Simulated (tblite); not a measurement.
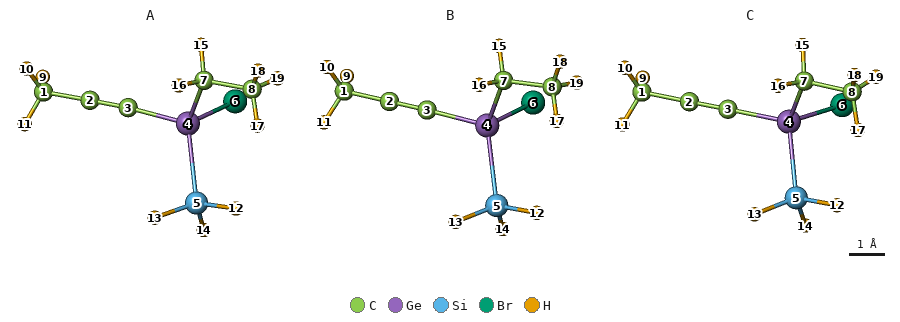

3 geometries from one relaxation of C5H11BrGeSi, in shuffled order. Style: ball-and-stick. Shown at a tilt.

Computed with GFN2-xTB geometry optimisation, gas phase in tblite. 

Question: Put them in the order of the run, from the start to the converged end.

Answer: C, A, B. They are steps 0, 24, 66, at +0.370 eV, +0.024 eV relative to the last. The largest move after the best rigid fit is that of H17, 0.49 Å. Largest moves by element: H 0.49 Å, Br 0.28 Å, Si 0.25 Å, Ge 0.16 Å, C 0.15 Å. Among the contacts that change: Ge4–Si5 2.303 → 2.384 Å, Ge4–C7 1.962 → 2.014 Å, C1–C2 1.489 → 1.446 Å, C1–H9 1.126 → 1.090 Å. Among the angles between lasting bonds that change: C3–Ge4–Br6 111.3° → 102.0°, Si5–Ge4–C7 111.9° → 120.0°, H12–Si5–H14 104.6° → 110.0°. After 66 geometry steps the energy has fallen by 0.370 eV.

Time and hardware: the GFN2-xTB geometry optimisation behind this (19 atoms in its input) took 1.2 s on one thread of Arm Neoverse N1, with a peak memory of 0.18 GiB. The host was shared with other jobs.
